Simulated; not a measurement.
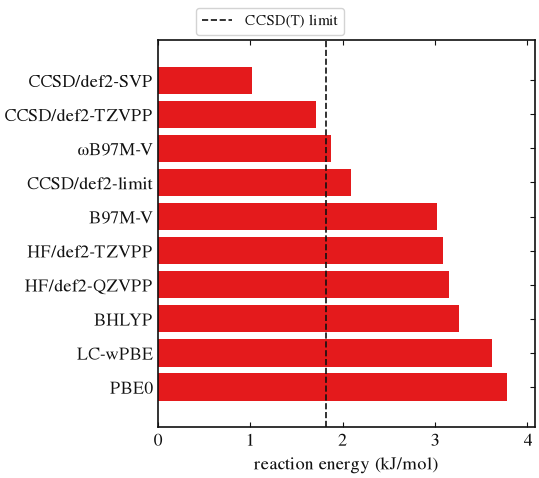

Electronic reaction energy of CH₇AlO₂Si ([CH3][AlH][O][SiH2]O) + CH₅AlOS ([AlH2][O]CS) → C₂H₇AlOS ([CH3][AlH][O]CS) + AlSiH₅O₂ (O[SiH2][O][AlH2]) (SMILES in brackets) at several levels (functionals in def2-TZVPP unless a basis is named), isolated molecules at PBE0-D4 triple-zeta geometries, minima by their frequencies, no zero-point or thermal terms. The line is frozen-core CCSD(T) at the basis limit (MP2 extrapolated from triple and quadruple zeta, plus CCSD(T) less MP2 in a smaller set). No dispersion term is added to BHLYP, LC-wPBE and PBE0. The distance of CCSD/def2-SVP and CCSD/def2-TZVPP to the limit includes basis error.

Which level comes closest to the line (CCSD(T) limit), and which misses most?

Answer. Closest ωB97M-V (1.9 kJ/mol), against 1.8 kJ/mol; farthest PBE0 (3.8 kJ/mol).

Give the values.

Answer.
| level | kJ/mol | less CCSD(T) limit |
| --- | --- | --- |
| CCSD/def2-SVP | 1.0 | −0.8 |
| CCSD/def2-TZVPP | 1.7 | −0.1 |
| ωB97M-V | 1.9 | 0.1 |
| CCSD/def2-limit | 2.1 | 0.3 |
| B97M-V | 3.0 | 1.2 |
| HF/def2-TZVPP | 3.1 | 1.3 |
| HF/def2-QZVPP | 3.1 | 1.3 |
| BHLYP | 3.3 | 1.4 |
| LC-wPBE | 3.6 | 1.8 |
| PBE0 | 3.8 | 2.0 |
| CCSD(T) limit | 1.8 | 0.0 |

Note: one conformer of each flexible molecule.
